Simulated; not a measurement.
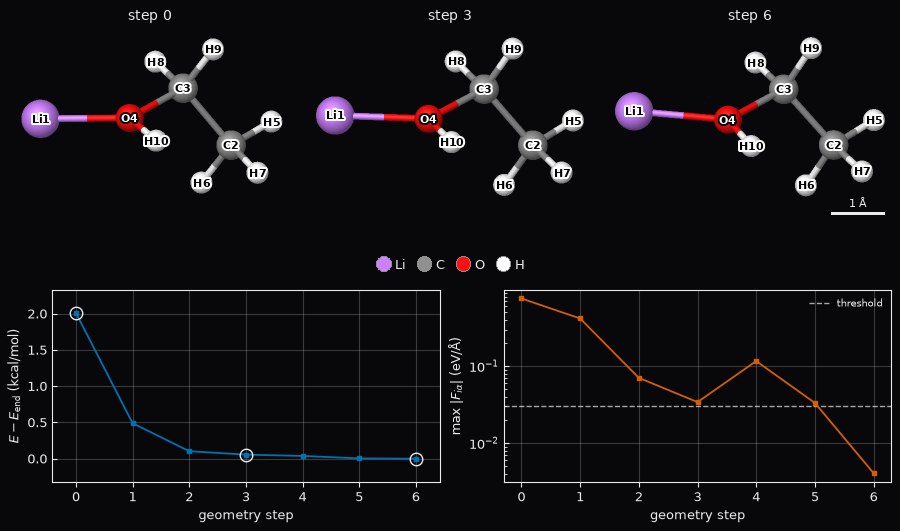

Frames of a relaxation of C2H6LiO (charge +1) (coarse preliminary run), marked on the history of the run. A ball-and-stick model, seen at a tilt.

These are results of an electronic-structure code, RKS PBE-D4/def2-SVP, not measurements.

Input
```yaml
crystal:
  periodic: [false, false, false]
  atoms:
    - {symbol: Li, position_ang: [0.031900, -0.451300, -2.727400]}
    - {symbol: C, position_ang: [0.113300, -0.435300, 1.066000]}
    - {symbol: C, position_ang: [0.292900, 0.517300, -0.101200]}
    - {symbol: O, position_ang: [-0.569000, 0.147600, -1.206000]}
    - {symbol: H, position_ang: [0.752300, -0.128700, 1.888400]}
    - {symbol: H, position_ang: [0.384500, -1.449000, 0.777300]}
    - {symbol: H, position_ang: [-0.918100, -0.420700, 1.419800]}
    - {symbol: H, position_ang: [1.317900, 0.477200, -0.479300]}
    - {symbol: H, position_ang: [0.056300, 1.544200, 0.196800]}
    - {symbol: H, position_ang: [-1.462000, 0.198700, -0.834400]}
basis:
  gaussian: {orbitals: def2-SVP}
total_charge: 1
hamiltonian: {xc: pbe, dispersion: d4}
relax: {f_tol: 0.03, max_steps: 250}
```

Run as
```bash
dft run in.yaml --threads 4 --pin off --events-out ev --progress --plain --max-ram 9574MiB
```

Question: What happens along the run?

Answer: Li1 moves most after the best rigid fit: 0.26 Å. Largest moves by element: Li 0.26 Å, H 0.14 Å, O 0.06 Å, C 0.05 Å. Near-neighbour distances that change, for instance: Li1–O4 1.742 → 1.801 Å, C3–O4 1.449 → 1.474 Å, C2–H5 1.086 → 1.109 Å, C3–H9 1.095 → 1.110 Å. Bond angles that change, for instance: Li1–O4–H10 132.2° → 124.5°, Li1–O4–C3 123.3° → 128.2°, C3–O4–H10 104.0° → 107.3°. The energy falls by 2.01 kcal/mol in 6 geometry steps. Largest force component: 0.76 eV/Å at the start, 0.0041 eV/Å at the end. From step 0 to 3: Li1 moves most (0.14 Å), energy −1.95 kcal/mol. From step 3 to 6: Li1 moves most (0.13 Å), energy −0.06 kcal/mol.

| step | E − E(0), kcal/mol | largest force component, eV/Å |
| --- | --- | --- |
| 0 | 0.00 | 0.7597 |
| 1 | -1.52 | 0.4177 |
| 2 | -1.91 | 0.0706 |
| 3 | -1.95 | 0.0342 |
| 4 | -1.97 | 0.1166 |
| 5 | -2.01 | 0.0333 |
| 6 | -2.01 | 0.0041 |

Time and hardware: the run behind this (10 atoms in its input) took 4.3 s of wall time on 4 threads of Intel Xeon Platinum 8488C. The host was shared, and the program was a development build.
